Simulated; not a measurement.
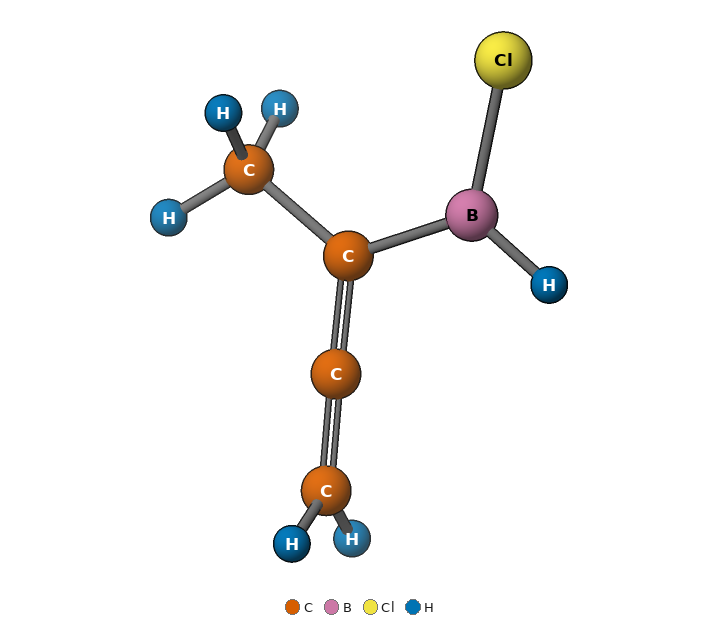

Multiple sticks mark multiple bonds (one Kekulé form).

The geometry was computed by an optimisation with PBE0-D4/def2-TZVP.

What is the molecular formula?

Answer. C₄H₆BCl, 12 atoms: 4 carbon, 6 hydrogen, 1 boron and 1 chlorine.

Count the bonded pairs by element.

Answer. 5 C–H, 3 C–C, 1 C–B, 1 B–Cl, 1 B–H.

More results for the same structure follow; atom numbers are the same in all pictures, views and colours differ.

Shape

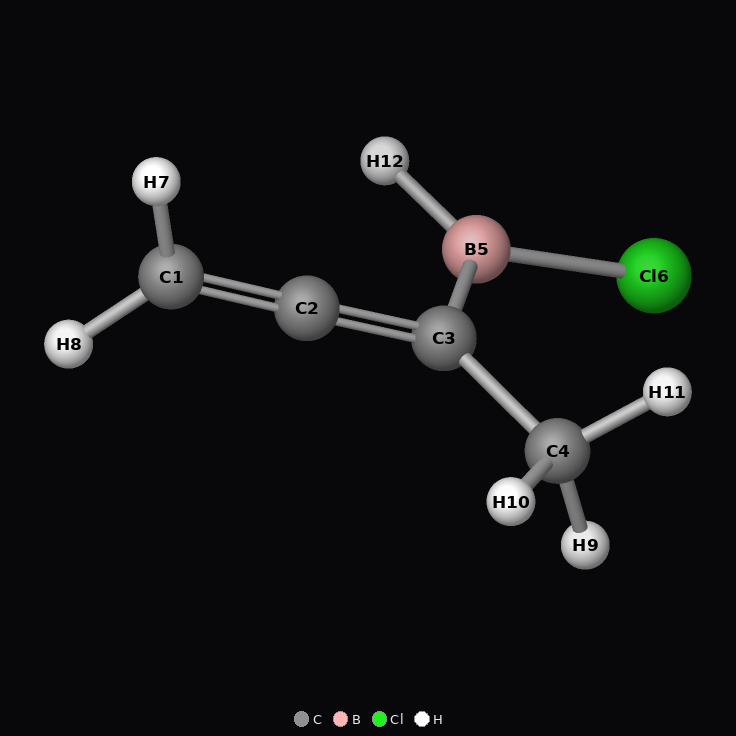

Numbered structure.

What are the angles C2–C1–H7, C1–C2–C3, C2–C3–C4, C2–C3–B5, C4–C3–B5, C3–C4–H10, C3–C4–H9, C3–B5–Cl6, C3–B5–H12, Cl6–B5–H12?

```
     angle  degrees
  C2–C1–H7    121.1
  C1–C2–C3    178.7
  C2–C3–C4    122.2
  C2–C3–B5    114.2
  C4–C3–B5    123.7
 C3–C4–H10    111.6
  C3–C4–H9    110.4
 C3–B5–Cl6    120.1
 C3–B5–H12    122.6
Cl6–B5–H12    117.4
```

Charges

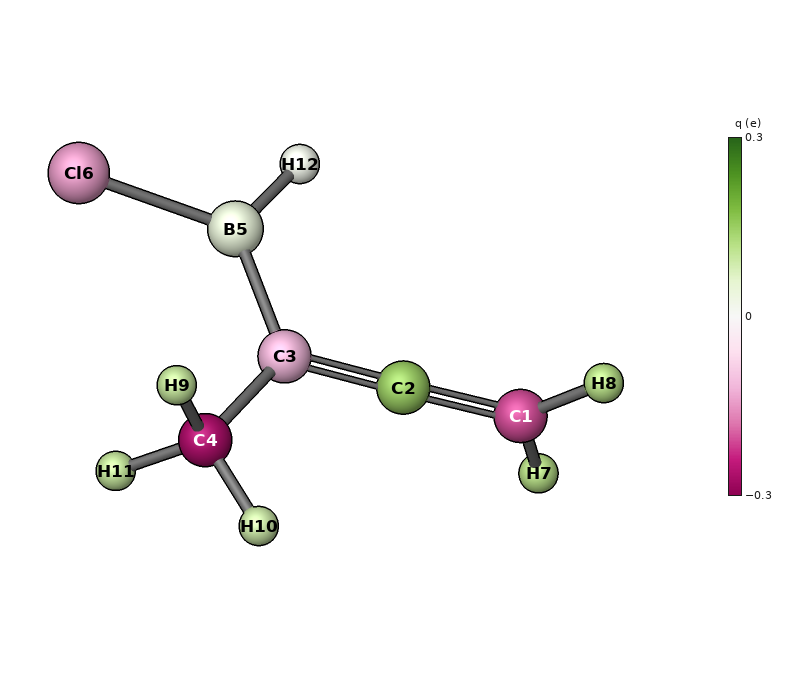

Atoms are coloured by their Mulliken charges. Level of theory: RKS PBE-D4/def2-TZVPP.

Which atom carries the highest charge (most positive or least negative)?

Answer. C2 (0.15 e).

And the lowest?

Answer. C4 (−0.26 e).

Give the Mulliken charges atom by atom.

```tsv
atom	value (e)
C1	−0.21
C2	0.15
C3	−0.12
C4	−0.26
B5	0.04
Cl6	−0.14
H7	0.12
H8	0.12
H9	0.10
H10	0.09
H11	0.10
H12	0.02
```

Vibrations

Harmonic vibrations computed with RKS PBE0-D4/def2-TZVP at a stationary point of the same level.

List the wavenumbers.

Answer. 30 modes: 80, 129, 134, 199, 288, 378, 451, 574, 586, 751, 824, 843, 849, 986, 1003, 1048, 1084, 1255, 1301, 1399, 1443, 1474, 1488, 2028, 2669, 3055, 3120, 3148, 3149, 3227 cm⁻¹.

Dipole moment

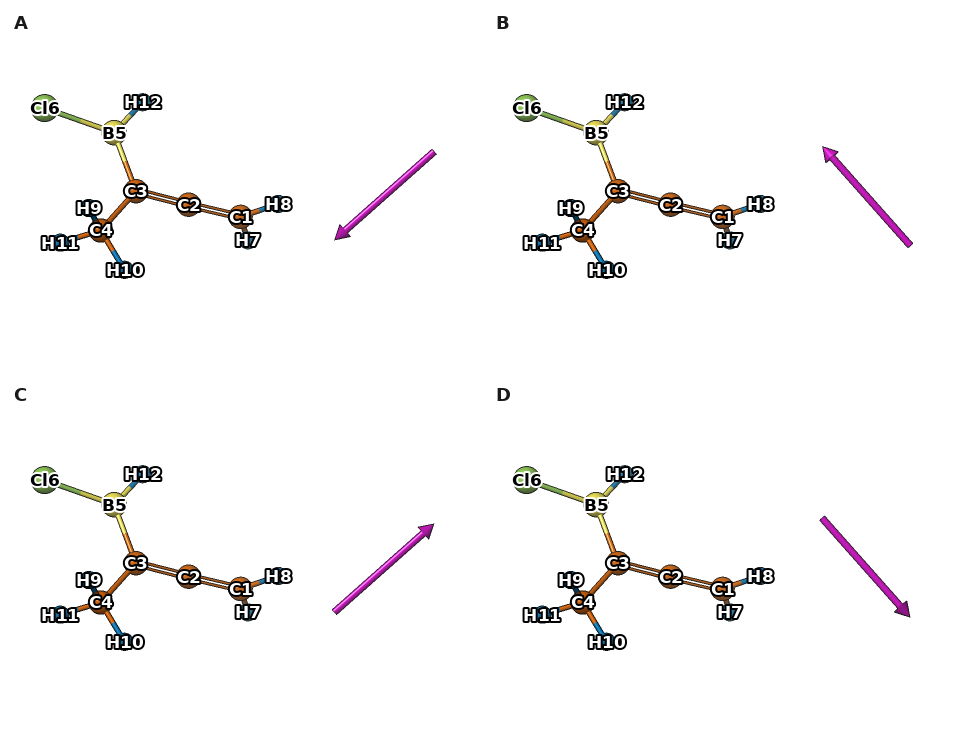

The same molecule four times, each with an arrow. Method: RKS PBE-D4/def2-TZVPP.

Which arrow points along the dipole moment, from the negative to the positive end?

Answer. D. The dipole moment is 1.90 D; it points from the side of Cl6 to the side of H7, H8 (the outermost atoms at the two ends).

Mulliken values depend strongly on the basis set and can even reverse the polarity of a bond.

Wall time of the runs with 12 atoms in the input: PBE-D4/def2-TZVPP single point, 3.4 s; PBE0-D4/def2-TZVP relaxation, 40 s; PBE0-D4/def2-TZVP vibrational analysis, 4 min. They ran on 4 threads of Arm Neoverse V2. Launch command: `dft run in.yaml --threads 4 --pin off --events-out ev --progress --plain --max-ram 10444MiB`. This isn't a like-for-like benchmark. The hosts were shared with other jobs. The program was a development build.
